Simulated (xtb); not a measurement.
# AuSH (SMILES [SH][Au]): GFN1-xTB

Aim: a geometry optimisation of AuSH. 

The results are computed with xtb 6.7.1.

1 further run of the same task is left out (set aside as unsound or not needed).

### Step 1. The structure to begin with

AuSH: 3 atoms, total charge 0, spin state singlet. As SMILES, `[SH][Au]`. All atoms were displaced at random from a relaxed shape. The run starts from this shape.

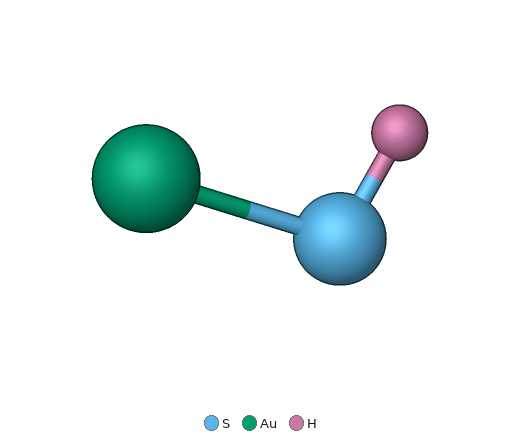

Viewed from a chosen angle; sulfur blue, gold teal, hydrogen pink.

### Step 2. A structure relaxation at GFN1-xTB

.CHRG reads:

```
0
```

.UHF reads:

```
0
```

detailed.inp reads:

```
$opt
   engine=inertial
$end
```

start.xyz reads:

```xyz
3
start
S     -0.44476    -0.57930    -0.23556
Au     1.49034     0.04248     0.79068
H     -0.96948     0.56090    -0.49588
```

The run is started by

```bash
$ xtb start.xyz --gfn 1 --input detailed.inp --opt tight > run.log
```

Log:

```text
* xtb version 6.7.1
   ID    Z sym.   atoms
    1   16 S      1
    2   79 Au     2
    3    1 H      3

           -------------------------------------------------
          |                Calculation Setup                |
           -------------------------------------------------

          program call               : xtb start.xyz --gfn 1 --input detailed.inp --opt tight
          coordinate file            : start.xyz
          omp threads                :                     1

           -------------------------------------------------
          |                 G F N 1 - x T B                 |
           -------------------------------------------------

      * Hamiltonian:
        H0-scaling (s, p, d)           1.850000    2.250000    2.000000
        zeta-weighting                 0.000000
      * Dispersion:
        s8                             2.400000
        a1                             0.630000
        a2                             5.000000
        s9                             0.000000
      * Repulsion:
        kExp                           1.500000
        rExp                           1.000000
      * Coulomb:
        alpha                          2.000000
        third order                    atomic
        anisotropic                    false
      * Halogen bond correction:
        rad-scale                      1.300000
        damping                        0.440000

          ...................................................
          :                      SETUP                      :
          :.................................................:
          :  # basis functions                  22          :
          :  # atomic orbitals                  20          :
          :  # shells                            8          :
          :  # electrons                        18          :
          :  # halogen bonds                     0          :
          :  max. iterations                   250          :
          :  Hamiltonian                  GFN1-xTB          :
          :  restarted?                      false          :
          :  GBSA solvation                  false          :
          :  PC potential                    false          :
          :  electronic temp.          300.0000000     K    :
          :  accuracy                    1.0000000          :
          :  -> integral cutoff          0.2500000E+02      :
          :  -> integral neglect         0.1000000E-07      :
          :  -> SCF convergence          0.1000000E-05 Eh   :
          :  -> wf. convergence          0.2000000E-04 e    :
          :  Broyden damping             0.4000000          :
          :  net charge                          0          :
          :  unpaired electrons                  0          :
          ...................................................

 iter      E             dE          RMSdq      gap      omega  full diag
   1     -8.1453417 -0.814534E+01  0.107E+01    3.03       0.0  T
   2     -8.1309893  0.143524E-01  0.491E+00    1.63       1.0  T
   3     -8.1293523  0.163695E-02  0.589E+00    2.83       1.0  T
[... 7 lines of this table left out ...]
  11     -8.1904685 -0.423839E-11  0.482E-07    2.21  100000.0  T

   *** convergence criteria satisfied after 11 iterations ***

         #    Occupation            Energy/Eh            Energy/eV
      -------------------------------------------------------------
         1        2.0000           -0.8489673             -23.1016
       ...           ...                  ...                  ...
         3        2.0000           -0.4737342             -12.8910
         4        2.0000           -0.4554783             -12.3942
         5        2.0000           -0.4464466             -12.1484
[... 8 lines of this table left out ...]
        14                         -0.0612675              -1.6672
       ...                                ...                  ...
        20                          0.5923243              16.1180
      -------------------------------------------------------------
                  HL-Gap            0.0813559 Eh            2.2138 eV
             Fermi-level           -0.3641101 Eh           -9.9079 eV

 SCC (total)                   0 d,  0 h,  0 min,  0.005 sec
 SCC setup                      ...        0 min,  0.000 sec (  3.359%)
 Dispersion                     ...        0 min,  0.000 sec (  0.788%)
 classical contributions        ...        0 min,  0.000 sec (  0.344%)
 integral evaluation            ...        0 min,  0.001 sec ( 26.468%)
 iterations                     ...        0 min,  0.002 sec ( 35.611%)
 molecular gradient             ...        0 min,  0.002 sec ( 30.141%)
 printout                       ...        0 min,  0.000 sec (  3.050%)

[... 3 lines left out ...]
         :: total energy              -8.172112770955 Eh    ::
[... 20 lines left out ...]
          :   grad. convergence         0.8000000E-03 Eh/a0 :
[... 27 lines left out ...]
   gradient norm :     0.0319705 Eh/a0  converged?    E=F G=F D=F
[... 17 lines left out ...]
   gradient norm :     0.0287808 Eh/a0  converged?    E=F G=F D=F
[... 17 lines left out ...]
   gradient norm :     0.0248537 Eh/a0  converged?    E=F G=F D=F
[... 17 lines left out ...]
   gradient norm :     0.0204608 Eh/a0  converged?    E=F G=F D=F
[... 18 lines left out ...]
   gradient norm :     0.0159466 Eh/a0  converged?    E=F G=F D=F
[... 18 lines left out ...]
   gradient norm :     0.0114191 Eh/a0  converged?    E=F G=F D=F
[... 18 lines left out ...]
   gradient norm :     0.0083821 Eh/a0  converged?    E=F G=F D=F
[... 18 lines left out ...]
   gradient norm :     0.0090072 Eh/a0  converged?    E=F G=F D=F
[... 16 lines left out ...]
   gradient norm :     0.0089343 Eh/a0  converged?    E=F G=F D=T
[... 15 lines left out ...]
   gradient norm :     0.0087899 Eh/a0  converged?    E=F G=F D=T
[... 15 lines left out ...]
   gradient norm :     0.0085770 Eh/a0  converged?    E=F G=F D=T
[... 15 lines left out ...]
   gradient norm :     0.0083002 Eh/a0  converged?    E=F G=F D=T
[... 16 lines left out ...]
   gradient norm :     0.0079660 Eh/a0  converged?    E=F G=F D=F
[... 17 lines left out ...]
   gradient norm :     0.0075831 Eh/a0  converged?    E=F G=F D=F
[... 17 lines left out ...]
   gradient norm :     0.0071160 Eh/a0  converged?    E=F G=F D=F
[... 17 lines left out ...]
   gradient norm :     0.0065687 Eh/a0  converged?    E=F G=F D=F
[... 17 lines left out ...]
   gradient norm :     0.0059638 Eh/a0  converged?    E=F G=F D=F
[... 17 lines left out ...]
   gradient norm :     0.0053561 Eh/a0  converged?    E=F G=F D=F
[... 17 lines left out ...]
   gradient norm :     0.0048462 Eh/a0  converged?    E=F G=F D=F
[... 17 lines left out ...]
   gradient norm :     0.0045642 Eh/a0  converged?    E=F G=F D=F
[... 18 lines left out ...]
   gradient norm :     0.0045451 Eh/a0  converged?    E=F G=F D=F
[... 17 lines left out ...]
   gradient norm :     0.0046311 Eh/a0  converged?    E=F G=F D=F
[... 17 lines left out ...]
   gradient norm :     0.0047165 Eh/a0  converged?    E=F G=F D=F
[... 16 lines left out ...]
   gradient norm :     0.0047266 Eh/a0  converged?    E=F G=F D=F
[... 16 lines left out ...]
   gradient norm :     0.0046273 Eh/a0  converged?    E=F G=F D=F
[... 16 lines left out ...]
   gradient norm :     0.0043937 Eh/a0  converged?    E=F G=F D=F
[... 17 lines left out ...]
   gradient norm :     0.0040377 Eh/a0  converged?    E=F G=F D=F
[... 17 lines left out ...]
   gradient norm :     0.0036240 Eh/a0  converged?    E=F G=F D=F
[... 17 lines left out ...]
   gradient norm :     0.0032729 Eh/a0  converged?    E=F G=F D=F
[... 17 lines left out ...]
   gradient norm :     0.0030825 Eh/a0  converged?    E=F G=F D=F
[... 17 lines left out ...]
   gradient norm :     0.0029771 Eh/a0  converged?    E=F G=F D=F
[... 17 lines left out ...]
   gradient norm :     0.0027166 Eh/a0  converged?    E=F G=F D=F
[... 17 lines left out ...]
   gradient norm :     0.0021103 Eh/a0  converged?    E=F G=F D=F
[... 17 lines left out ...]
   gradient norm :     0.0013737 Eh/a0  converged?    E=F G=F D=F
[... 17 lines left out ...]
   gradient norm :     0.0015438 Eh/a0  converged?    E=F G=F D=F
[... 16 lines left out ...]
   gradient norm :     0.0017735 Eh/a0  converged?    E=F G=F D=F
[... 17 lines left out ...]
   gradient norm :     0.0016726 Eh/a0  converged?    E=T G=F D=T
[... 16 lines left out ...]
   gradient norm :     0.0014779 Eh/a0  converged?    E=T G=F D=T
[... 16 lines left out ...]
   gradient norm :     0.0012040 Eh/a0  converged?    E=T G=F D=T
[... 16 lines left out ...]
   gradient norm :     0.0008739 Eh/a0  converged?    E=T G=F D=T
[... 16 lines left out ...]
   gradient norm :     0.0005289 Eh/a0  converged?    E=T G=T D=T
[... 6 lines left out ...]
 total energy gain   :        -0.0016100 Eh       -1.0103 kcal/mol
[... 37 lines left out ...]
          |                Final Singlepoint                |
[... 20 lines left out ...]
          :  -> wf. convergence          0.2000000E-04 e    :
[... 5 lines left out ...]
 iter      E             dE          RMSdq      gap      omega  full diag
   1     -8.1905610 -0.819056E+01  0.774E-08    2.37       0.0  T
   2     -8.1905610 -0.177636E-14  0.788E-08    2.37  100000.0  T
   3     -8.1905610  0.000000E+00  0.721E-09    2.37  100000.0  T

   *** convergence criteria satisfied after 3 iterations ***

         #    Occupation            Energy/Eh            Energy/eV
      -------------------------------------------------------------
         1        2.0000           -0.8497427             -23.1227
       ...           ...                  ...                  ...
         3        2.0000           -0.4763597             -12.9624
         4        2.0000           -0.4565830             -12.4243
         5        2.0000           -0.4451371             -12.1128
[... 8 lines of this table left out ...]
        14                         -0.0639874              -1.7412
       ...                                ...                  ...
        20                          0.5169635              14.0673
      -------------------------------------------------------------
                  HL-Gap            0.0872772 Eh            2.3749 eV
             Fermi-level           -0.3598668 Eh           -9.7925 eV

 SCC (total)                   0 d,  0 h,  0 min,  0.004 sec
 SCC setup                      ...        0 min,  0.000 sec (  1.897%)
 Dispersion                     ...        0 min,  0.000 sec (  0.446%)
 classical contributions        ...        0 min,  0.000 sec (  0.184%)
 integral evaluation            ...        0 min,  0.001 sec ( 36.800%)
 iterations                     ...        0 min,  0.000 sec ( 13.405%)
 molecular gradient             ...        0 min,  0.002 sec ( 44.196%)
 printout                       ...        0 min,  0.000 sec (  2.831%)

         :::::::::::::::::::::::::::::::::::::::::::::::::::::
         ::                     SUMMARY                     ::
         :::::::::::::::::::::::::::::::::::::::::::::::::::::
         :: total energy              -8.173722737027 Eh    ::
         :: gradient norm              0.000528993701 Eh/a0 ::
         :: HOMO-LUMO gap              2.374932183161 eV    ::
         ::.................................................::
         :: SCC energy                -8.190560950389 Eh    ::
         :: -> electrostatic           0.036718494216 Eh    ::
         :: repulsion energy           0.017559952869 Eh    ::
         :: dispersion energy         -0.000721739507 Eh    ::
         :: halogen bond corr.         0.000000000000 Eh    ::
         :: add. restraining           0.000000000000 Eh    ::
         :: total charge              -0.000000000000 e     ::
         :::::::::::::::::::::::::::::::::::::::::::::::::::::

           -------------------------------------------------
          |                Property Printout                |
           -------------------------------------------------

    * Orbital Energies and Occupations

         #    Occupation            Energy/Eh            Energy/eV
      -------------------------------------------------------------
         1        2.0000           -0.8497427             -23.1227
         2        2.0000           -0.5275841             -14.3563
         3        2.0000           -0.4763597             -12.9624
[... 16 lines of this table left out ...]
        20                          0.5169635              14.0673
      -------------------------------------------------------------
                  HL-Gap            0.0872772 Eh            2.3749 eV
             Fermi-level           -0.3598668 Eh           -9.7925 eV

  Mulliken/CM5 charges         n(s)   n(p)   n(d)
     1S    -0.21407 -0.35835   1.943  4.270  0.001
     2Au    0.08489  0.15938   0.913  0.218  9.784
     3H     0.12917  0.19898   0.871  0.000  0.000

Wiberg/Mayer (AO) data.
largest (>0.10) Wiberg bond orders for each atom

 ---------------------------------------------------------------------------
     #   Z sym  total        # sym  WBO       # sym  WBO       # sym  WBO
 ---------------------------------------------------------------------------
     1  16 S    2.260 --     2 Au   1.295     3 H    0.965
     2  79 Au   1.318 --     1 S    1.295
     3   1 H    0.988 --     1 S    0.965
 ---------------------------------------------------------------------------

Topologies differ in total number of bonds
Writing topology from bond orders to xtbtopo.mol

 dipole moment from electron density (au)
     X       Y       Z
   0.6710   0.7141   0.3627  total (Debye):    2.656

           -------------------------------------------------
          |                Geometry Summary                 |
           -------------------------------------------------

      molecular mass/u    :      230.0392969
   center of mass at/Å    :        1.1649730      -0.0328217       0.6185296
  moments of inertia/u·Å² :        0.1659129E+01   0.1410146E+03   0.1426737E+03
rotational constants/cm⁻¹ :        0.1016053E+02   0.1195453E+00   0.1181551E+00

 * 1 selected distances

     #   Z          #   Z                                           value/Å
     1  16 S        3   1 H                                       1.3149133 (max)

 * 1 distinct bonds (by element types)

   Z      Z             #   av. dist./Å        max./Å        min./Å
   1 H   16 S           1     1.3149133     1.3149133     1.3149133

optimized geometry written to: xtbopt.xyz

           -------------------------------------------------
          | TOTAL ENERGY               -8.173722737027 Eh   |
          | GRADIENT NORM               0.000528993701 Eh/α |
          | HOMO-LUMO GAP               2.374932183161 eV   |
           -------------------------------------------------

------------------------------------------------------------------------
------------------------------------------------------------------------
 total:
 * wall-time:     0 d,  0 h,  0 min,  0.178 sec
 *  cpu-time:     0 d,  0 h,  0 min,  0.178 sec
 * ratio c/w:     1.000 speedup
 SCF:
 * wall-time:     0 d,  0 h,  0 min,  0.005 sec
 *  cpu-time:     0 d,  0 h,  0 min,  0.005 sec
 * ratio c/w:     1.000 speedup
 ANC optimizer:
 * wall-time:     0 d,  0 h,  0 min,  0.164 sec
 *  cpu-time:     0 d,  0 h,  0 min,  0.164 sec
 * ratio c/w:     1.000 speedup
```

Standard error:

```text
normal termination of xtb
```

It also wrote xtbopt.xyz:

```text
3
 energy: -8.173722737027 gnorm: 0.000528993701 xtb: 6.7.1
S           -0.43716689389385       -0.61656407922719       -0.23207781777847
Au           1.43647600406350        0.05906338085856        0.76257926984023
H           -0.92320911016966        0.58158069836863       -0.47126145206176
```

Wall time 0.21 s (1 thread of Intel Xeon at 2.70GHz, shared host).

Steps, from the record of the run:

```csv
step,energy from the first frame kept (eV)
0,0.0000
2,-0.0085
4,-0.0195
6,-0.0287
8,-0.0325
10,-0.0327
12,-0.0331
14,-0.0336
16,-0.0344
18,-0.0353
20,-0.0363
22,-0.0370
24,-0.0378
26,-0.0387
28,-0.0398
30,-0.0410
32,-0.0423
34,-0.0434
36,-0.0437
38,-0.0438
40,-0.0438
41,-0.0438
```

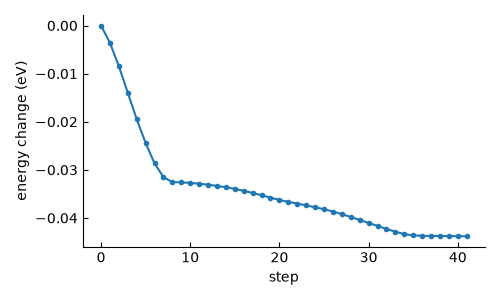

Energy along the run.

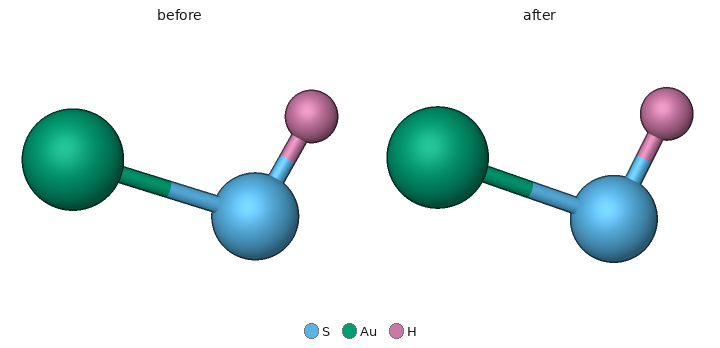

Before and after, at one scale.

After the run. Bond lengths: S1–Au2 2.226 Å, S1–H3 1.315 Å. Angles: Au2–S1–H3 96.7°.

### Step 3. What came out

Level: GFN1-xTB.

| quantity | value |
| --- | --- |
| total energy at the end | -8.17372 Eh |
| dipole moment | 2.66 D |
| HOMO energy | -10.98 eV |
| LUMO energy | -8.61 eV |
| HOMO–LUMO gap | 2.37 eV |
| dispersion energy | -1.89 kJ/mol |

What this shows: At the final geometry: Bond lengths: S1–Au2 2.226 Å, S1–H3 1.315 Å. Angles: Au2–S1–H3 96.7°. The optimisation took 41 steps and changed the energy by -0.044 eV. Mulliken charges run from -0.21 on S1 to +0.13 on H3.
